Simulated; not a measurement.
# Simulated STM of Au(100)-c(2x2)-Cl, top site, part 2 of 3

What would an STM show on Au(100)-c(2x2)-Cl, top site at several biases?

Plane-wave DFT, PBE, built-in PAW (the session's first sound run).

So far, work function, upper face (eV): step 2 (relaxation) 7.07.

**3. Images and spectra**

This step: plane-wave DFT, PBE, built-in PAW; Tersoff-Hamann images.

In the Tersoff-Hamann model the current follows the density of the states between the Fermi level and the bias, at the tip's place. That density is a faint tail, so the mesh is dense, empty bands are added and converged tightly, and narrow windows give the spectrum.

The input, input.yaml:

```yaml
crystal:
  lattice:
    - [4.08, 0.0, 0.0]
    - [0.0, 4.08, 0.0]
    - [0.0, 0.0, 25.5471332885]
  atoms:
    - { symbol: Au, position: [0.0, 0.5, 0.3327183486] }
    - { symbol: Au, position: [0.5, 0.0, 0.3327183486] }
    - { symbol: Au, position: [0.0, 0.0, 0.4125707523] }
    - { symbol: Au, position: [0.5, 0.5, 0.4125707523] }
    - { symbol: Au, position: [0.0, 0.5, 0.4968169261] }
    - { symbol: Au, position: [0.5, 0.0, 0.4968169261] }
    - { symbol: Au, position: [0.0, 0.0, 0.5800475272] }
    - { symbol: Au, position: [0.5, 0.5, 0.5793869896] }
    - { symbol: Cl, position: [0.0, 0.0, 0.6709623706] }
kpoints:
  mp_grid: { grid: [14, 14, 1] }
hamiltonian:
  xc: pbe
scf:
  occupations: { method: fermi_dirac, width: 0.05 }
  convergence: { dr2_threshold: 1.0e-09 }
  n_extra_bands: 20
efield:
  axis: 3
  dipole_correction: true
  ramp_position: 0.97
  ramp_width: 0.06
output:
  band_densities:
    - { e_range: [-0.3, 0] }
    - { e_range: [-1.0, 0] }
    - { e_range: [-2.0, 0] }
    - { e_range: [0, 0.3] }
    - { e_range: [0, 1.0] }
    - { e_range: [0, 2.0] }
    - { e_range: [-2.0, -1.8] }
    - { e_range: [-1.8, -1.6] }
    - { e_range: [-1.6, -1.4] }
    - { e_range: [-1.4, -1.2] }
    - { e_range: [-1.2, -1.0] }
    - { e_range: [-1.0, -0.8] }
    - { e_range: [-0.8, -0.6] }
    - { e_range: [-0.6, -0.4] }
    - { e_range: [-0.4, -0.2] }
    - { e_range: [-0.2, 0.0] }
    - { e_range: [0.0, 0.2] }
    - { e_range: [0.2, 0.4] }
    - { e_range: [0.4, 0.6] }
    - { e_range: [0.6, 0.8] }
    - { e_range: [0.8, 1.0] }
    - { e_range: [1.0, 1.2] }
    - { e_range: [1.2, 1.4] }
    - { e_range: [1.4, 1.6] }
    - { e_range: [1.6, 1.8] }
    - { e_range: [1.8, 2.0] }
  band_residual_tolerance: 0.0001
  dos: { projected: true, e_range: [-5, 4] }
  write_potential: true
  write_density: true
  volumetric_format: npy
```

On the command line:

```sh
dft run input.yaml --threads 4 --pin off --max-ram 6144MiB --backend cpu --events-out ev --progress --plain --runs-dir out
```

Numbers of over 12 decimals in the logs are rounded to 6 here.

The program printed:

```text
[...]
Crystal: 9 atoms, lattice volume = 425.268 Å³
Basis set: ecut = 420 eV, 8341 PW (Γ)
Bands: 100, of which v1, the nominal top of the filled ones, is band 80 counted from 1 (79 counted from 0)
Symmetry: 8 space group operations
[...]
k-points: 36 of 196
[...]
SCF iter   1: F=—  HF=-106272.990595 eV  |F-HF|=—  |Δ(HF+E_count)|=         —  Δρ=2.86e-3  dr2=3.36e-1  ethr=1.77e-3  p=-0.188 e·Å  D=-8.02e-2 V/Å  ΔV_dip=2.05 eV  dr2_dipole=3.82e-4  V_vac-E_F(+/−)=6.75/4.71 eV  ⟨swp⟩=8.1  Hψ=16232  notcnv=0  defer=257
[...]
SCF iter  10: F=-106272.976182 eV  HF=-106272.976182 eV  |F-HF|=1.44e-9  |Δ(HF+E_count)|=   2.34e-9  Δρ=1.88e-7  dr2=1.02e-10  ethr=1.00e-12  p=-0.183 e·Å  D=-7.80e-2 V/Å  ΔV_dip=1.99 eV  dr2_dipole=7.56e-13  V_vac-E_F(+/−)=7.02/5.03 eV  ⟨swp⟩=23.2  Hψ=17004  notcnv=0
SCF 1 converged in 10 iterations: F = -106272.976182 eV  dr2 = 1.02e-10
[...]
SCF converged after 10 iterations
Free energy (F): -106272.976182 eV
[...]
Internal energy: -106272.958409 eV  (E = F + TS)
E sigma→0 (E₀):  -106272.967295 eV
Entropy (-TS):   -0.017773 eV (-1.975 meV/atom)
Fermi energy:    2.913911 eV
Dipole field:    D = -0.077958 V/Å  (p = -0.183216 e·Å, saw-weighted, corrected)
Work function:   Φ+ = 7.0243 eV   Φ− = 5.0327 eV
[...]
--- Band table (eV; the first three rows and the last of 36) ---
  k-point 0: bands = [... 76 lower, 1.8797, 2.0201, 2.0201, 3.3750, 5.3692, 5.3692, 5.6451, 7.5891, ... 16 higher]
  k-point 1: bands = [... 76 lower, 1.7782, 1.9853, 2.0535, 3.4978, 4.8598, 5.5613, 5.6960, 6.7615, ... 16 higher]
  k-point 2: bands = [... 76 lower, 1.8049, 2.0027, 2.0865, 3.7724, 3.8931, 5.5072, 5.9902, 6.0664, ... 16 higher]
  k-point 35: bands = [... 76 lower, 2.8241, 2.8241, 2.8408, 2.9970, 3.0996, 3.1009, 3.6196, 3.6196, ... 16 higher]
--- Band densities, each state counted as filled ---
  window                                       electrons  max residual (eV)  cut levels
  e_range: [-0.3, 0]                            0.683673             2.4e-6           0
  e_range: [-1, 0]                              4.357143             2.7e-6           0
  e_range: [-2, 0]                             14.938776             2.9e-6           0
  e_range: [0, 0.3]                             1.030612             1.9e-5           0
  e_range: [0, 1]                               2.714286             4.9e-5           0
  e_range: [0, 2]                               5.285714             4.9e-5           0
  e_range: [-2, -1.8]                           4.377551             2.8e-6           0
  e_range: [-1.8, -1.6]                         2.040816             2.9e-6           0
  e_range: [-1.6, -1.4]                         1.306122             2.9e-6           0
  e_range: [-1.4, -1.2]                         1.357143             2.4e-6           0
  e_range: [-1.2, -1]                           1.500000             2.5e-6           0
  e_range: [-1, -0.8]                           1.959184             2.7e-6           0
  e_range: [-0.8, -0.6]                         0.938776             2.7e-6           0
  e_range: [-0.6, -0.4]                         0.448980             2.6e-6           0
  e_range: [-0.4, -0.2]                         0.612245             2.5e-6           0
  e_range: [-0.2, 0]                            0.397959             2.4e-6           0
  e_range: [0, 0.2]                             0.724490             1.9e-5           0
  e_range: [0.2, 0.4]                           0.510204             2.3e-5           0
  e_range: [0.4, 0.6]                           0.418367             2.7e-5           0
  e_range: [0.6, 0.8]                           0.551020             4.5e-5           0
  e_range: [0.8, 1]                             0.510204             4.9e-5           0
  e_range: [1, 1.2]                             0.571429             3.3e-5           0
  e_range: [1.2, 1.4]                           0.448980             3.2e-5           0
  e_range: [1.4, 1.6]                           0.571429             3.0e-5           0
  e_range: [1.6, 1.8]                           0.653061             2.6e-5           0
  e_range: [1.8, 2]                             0.326531             3.0e-5           0
```

It took 65 s on 4 threads of Arm Neoverse V2, shared host; peak memory 2.1 GiB.

Reading the cycles: dr2 is the Hartree energy of the density residual (eV), the measure of convergence; HF is the Harris–Foulkes estimate of the energy, which meets the free energy F at convergence.

Numbers from this step:

| Property | Result |
| --- | --- |
| energy at zero smearing | -106272.9673 eV |
| work function, upper face | 7.024 eV |
| work function, lower face | 5.033 eV |
| dipole along the normal | -0.1832 e·Å |
| decay constant at -0.3 V | 1.550 Å⁻¹ |
| decay constant at -1 V | 1.568 Å⁻¹ |
| decay constant at -2 V | 1.587 Å⁻¹ |
| decay constant at +0.3 V | 1.519 Å⁻¹ |
| decay constant at +1 V | 1.414 Å⁻¹ |
| decay constant at +2 V | 1.357 Å⁻¹ |
| step between the vacuum levels | 1.992 eV |

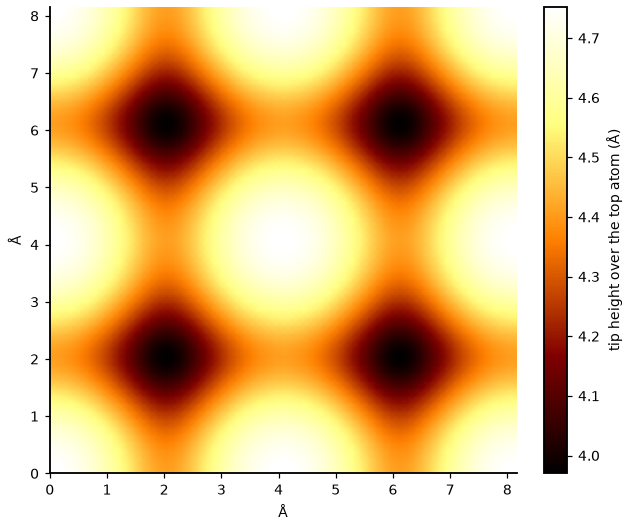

Tip height over the top atom over a1 and a2. Constant current at the density 4.916e-08 e/Å^3, sample bias +0.3 V. The cell is repeated, with its origin at the lower left corner.

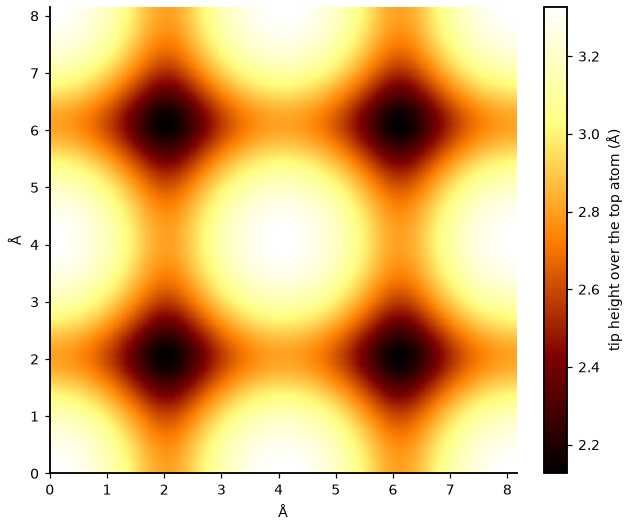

Tip height over the top atom over a1 and a2. Constant current at the density 2.491e-05 e/Å^3, sample bias +2 V. The cell is repeated, with its origin at the lower left corner.

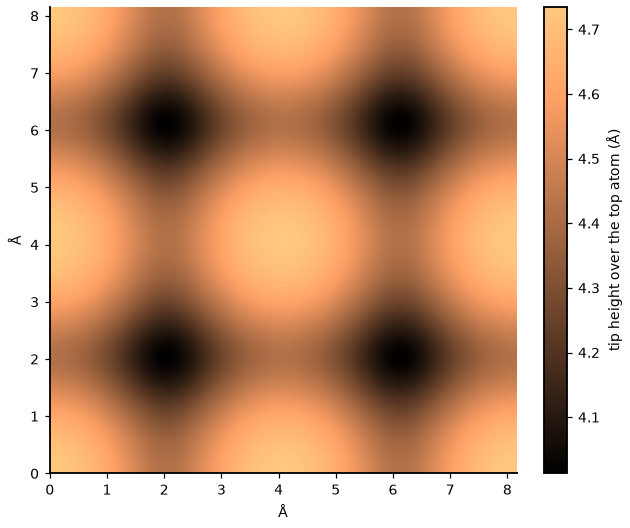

Tip height over the top atom over a1 and a2. Constant current at the density 2.458e-08 e/Å^3, sample bias -0.3 V. The cell is repeated, with its origin at the lower left corner.

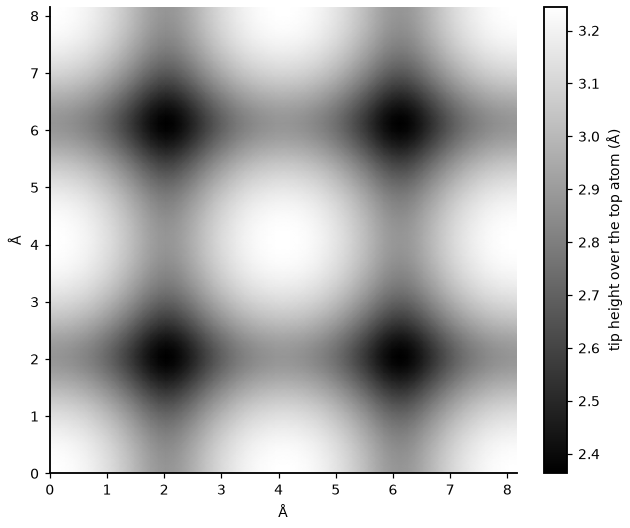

Tip height over the top atom over a1 and a2. Constant current at the density 1.768e-05 e/Å^3, sample bias -1 V. The cell is repeated, with its origin at the lower left corner.

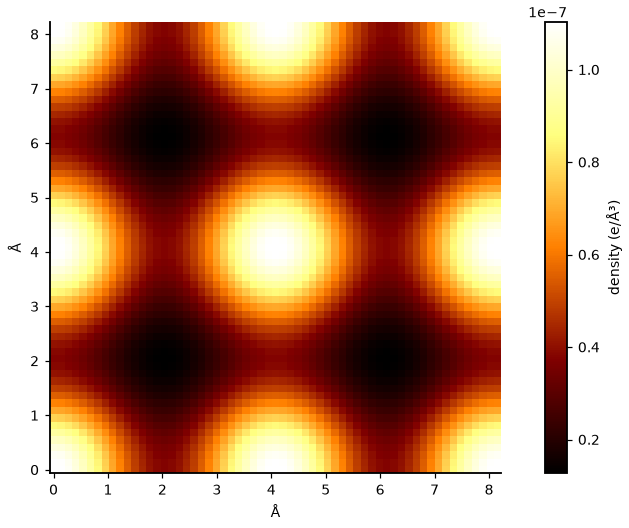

Density over a1 and a2. Constant height 4.5 Å over the top atom, sample bias +0.3 V. The cell is repeated, with its origin at the lower left corner.

Local density of states 4 A over the top atom against energy, zero at the Fermi level; values in e/(Å³ eV):

| energy (eV) | mean over the cell | over Cl (atom 9) | over Au (atom 7) |
| --- | --- | --- | --- |
| -1.90 | 1.7e-7 | 3.8e-7 | 3.8e-7 |
| -1.70 | 1.8e-7 | 2.5e-7 | 2.5e-7 |
| -1.50 | 4.5e-7 | 5.9e-7 | 5.9e-7 |
| -1.30 | 8.8e-7 | 1.4e-6 | 1.4e-6 |
| -1.10 | 1.6e-6 | 2.2e-6 | 2.2e-6 |
| -0.90 | 1.5e-6 | 2.2e-6 | 2.2e-6 |
| -0.70 | 7.5e-7 | 1.6e-6 | 1.6e-6 |
| -0.50 | 4.0e-7 | 7.5e-7 | 7.5e-7 |
| -0.30 | 7.4e-7 | 1.7e-6 | 1.7e-6 |
| -0.10 | 2.9e-7 | 7.2e-7 | 7.2e-7 |
| 0.10 | 7.3e-7 | 1.8e-6 | 1.8e-6 |
| 0.30 | 4.9e-7 | 1.3e-6 | 1.3e-6 |
| 0.50 | 5.6e-7 | 1.1e-6 | 1.1e-6 |
| 0.70 | 4.9e-7 | 8.3e-7 | 8.3e-7 |
| 0.90 | 1.1e-6 | 2.0e-6 | 2.0e-6 |
| 1.10 | 1.1e-6 | 2.2e-6 | 2.2e-6 |
| 1.30 | 6.9e-7 | 1.5e-6 | 1.5e-6 |
| 1.50 | 8.8e-7 | 1.7e-6 | 1.7e-6 |
| 1.70 | 1.6e-6 | 2.9e-6 | 2.9e-6 |
| 1.90 | 3.9e-7 | 8.2e-7 | 8.2e-7 |

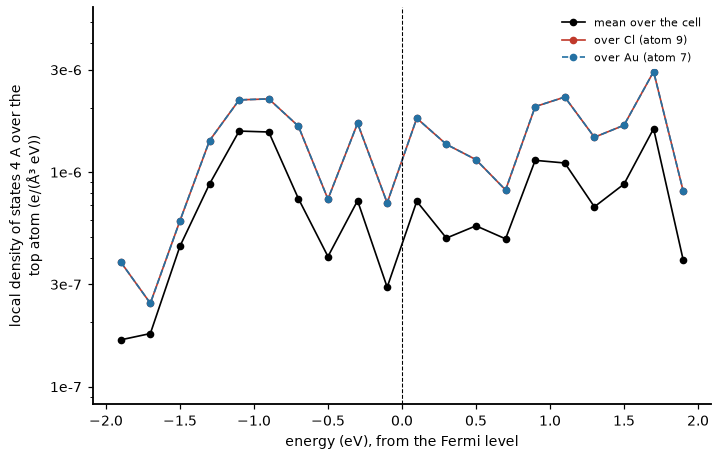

Local density of states 4 A over the top atom, plotted against energy.

States from -0.3 to 0 eV. The planar mean of the window's density by height over the top atom:

| height over the top atom (Å) | planar mean of the window's density (e/Å³) |
| --- | --- |
| 1.50 | 2.7e-4 |
| 1.75 | 1.3e-4 |
| 2.00 | 5.9e-5 |
| 2.25 | 2.7e-5 |
| 2.50 | 1.2e-5 |
| 2.75 | 5.7e-6 |
| 3.00 | 2.6e-6 |
| 3.25 | 1.2e-6 |
| 3.50 | 5.5e-7 |
| 3.75 | 2.5e-7 |
| 4.00 | 1.2e-7 |
| 4.25 | 5.3e-8 |
| 4.50 | 2.5e-8 |
| 4.75 | 1.1e-8 |
| 5.00 | 5.3e-9 |
| 5.25 | 2.5e-9 |
| 5.50 | 1.2e-9 |
| 5.75 | 5.5e-10 |
| 6.00 | 2.6e-10 |
| 6.25 | 1.3e-10 |
| 6.50 | 6.3e-11 |
| 6.75 | 3.3e-11 |

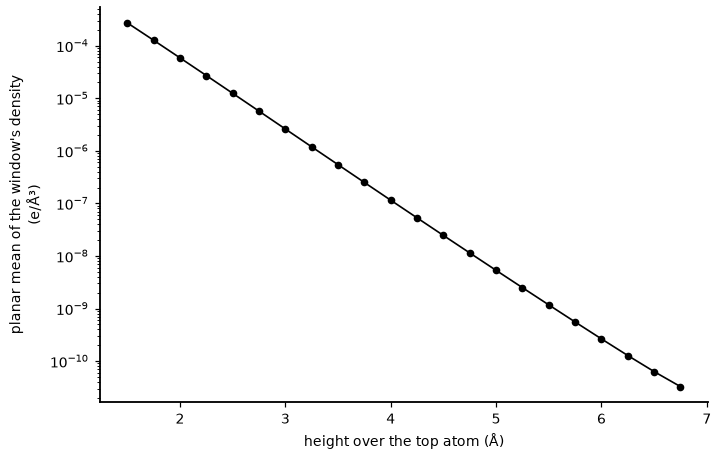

Planar mean of the window's density against height over the top atom.

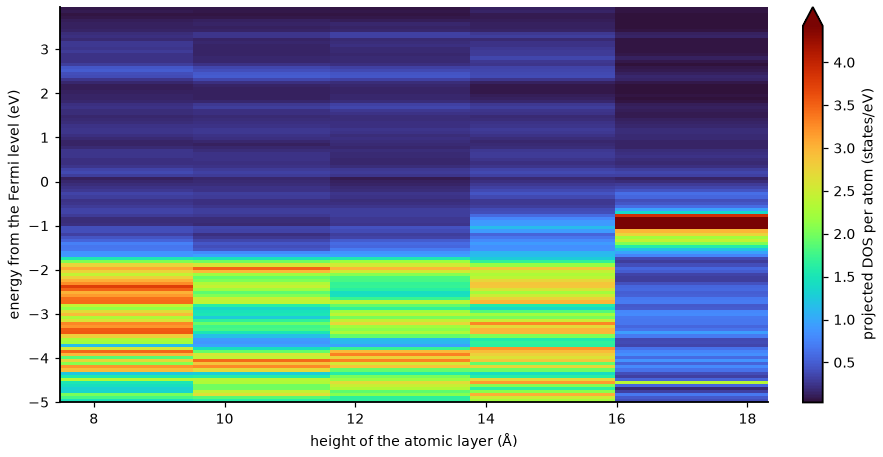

Projected DOS per atom over height of the atomic layer and energy from the Fermi level. Layers: Au2 Au2 Au2 Au2 Cl from below.

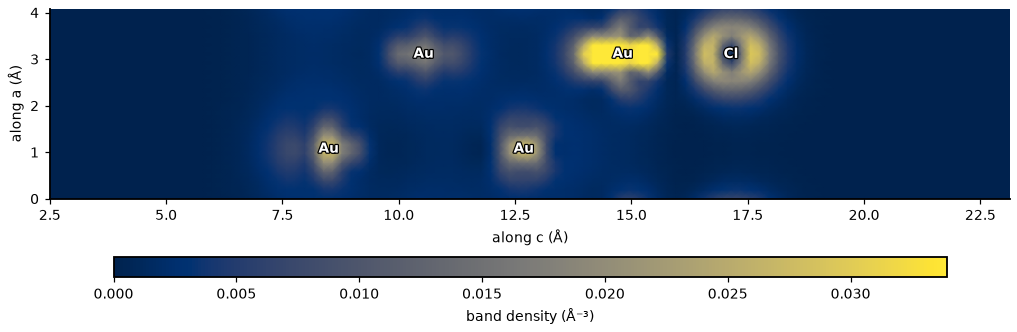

Band density in the ca plane at fractional y = 0.000, with atoms of Au and Cl within 0.2 Å of it. The map starts off the cell's origin, so that atoms lie inside it. The far vacuum is left out of the map.

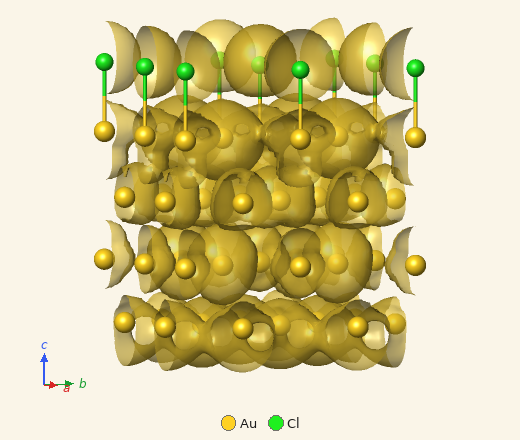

Surface of band density = 0.0028 Å⁻³, which holds about 70 % of the integral of its size. 2×2×1 cells are drawn.

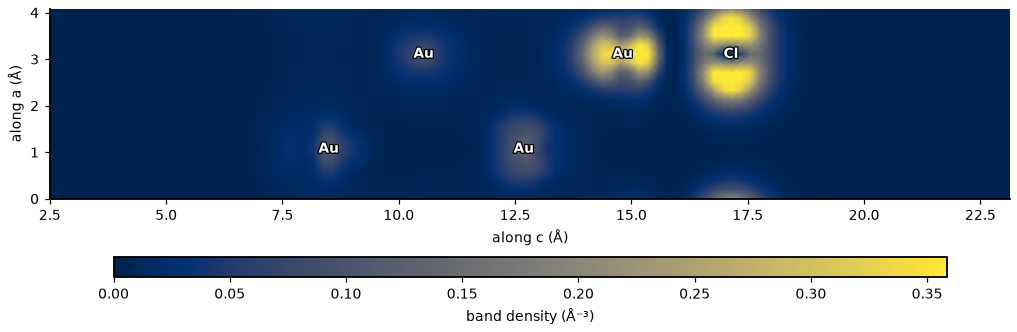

Band density in the ca plane at fractional y = 0.000, with atoms of Au and Cl within 0.2 Å of it. The map starts off the cell's origin, so that atoms lie inside it. The far vacuum is left out of the map.

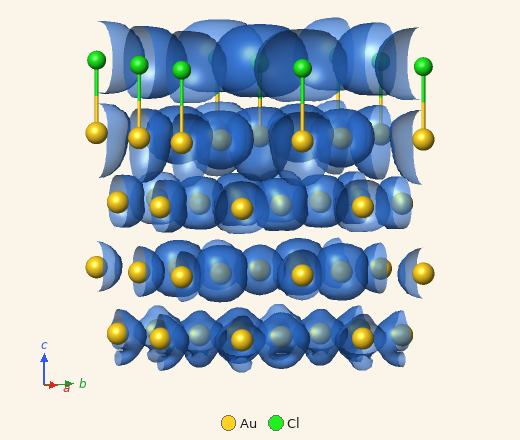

Surface of band density = 0.023 Å⁻³, which holds about 70 % of the integral of its size. 2×2×1 cells are drawn.

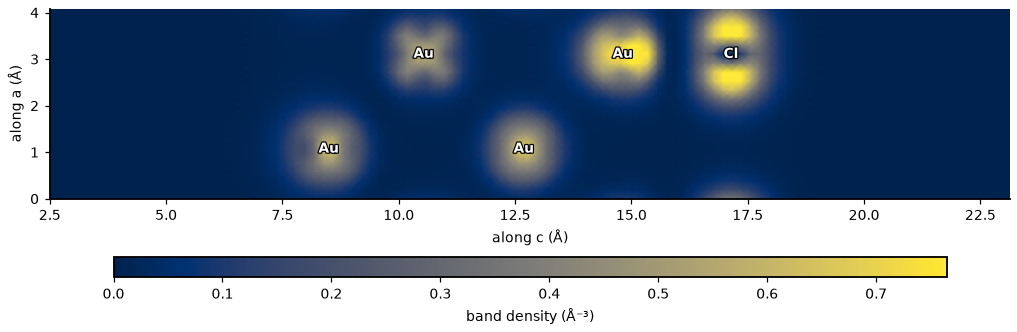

Band density in the ca plane at fractional y = 0.000, with atoms of Au and Cl within 0.2 Å of it. The map starts off the cell's origin, so that atoms lie inside it. The far vacuum is left out of the map.

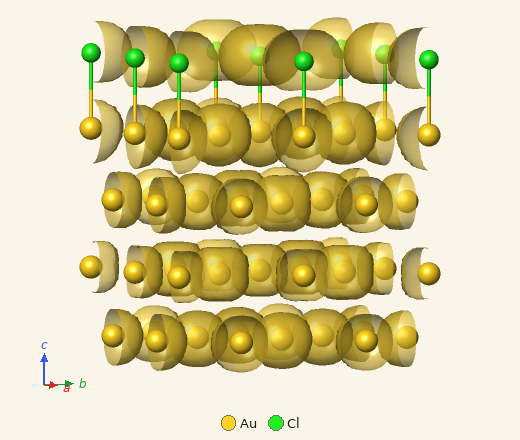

Surface of band density = 0.12 Å⁻³, which holds about 70 % of the integral of its size. 2×2×1 cells are drawn.

By hand: a state at energy E under a flat barrier decays with κ = 0.512 √(barrier in eV) Å⁻¹. For the window at +0.3 V the mean barrier is 7.02 − (+0.15) = 6.87 eV, so κ = 1.34 Å⁻¹ for states at the zone centre; the fit gives 1.52 Å⁻¹. It is larger, as for states with momentum along the surface, which decay faster.

Over the biases and setpoints the corrugation runs from 0.33 to 1.5 Å.

(Part 2 of 3 ends here.)

[Logs are printed without paths, hosts, clocks, repeated set-up lines and the standing remarks that a program may print on its own settings, such as how far it seeks lower states.]

[Hosts, paths, dates, database ids (printed as entryN), source tags and the programs' standing remarks are cut or masked in the printed files.]
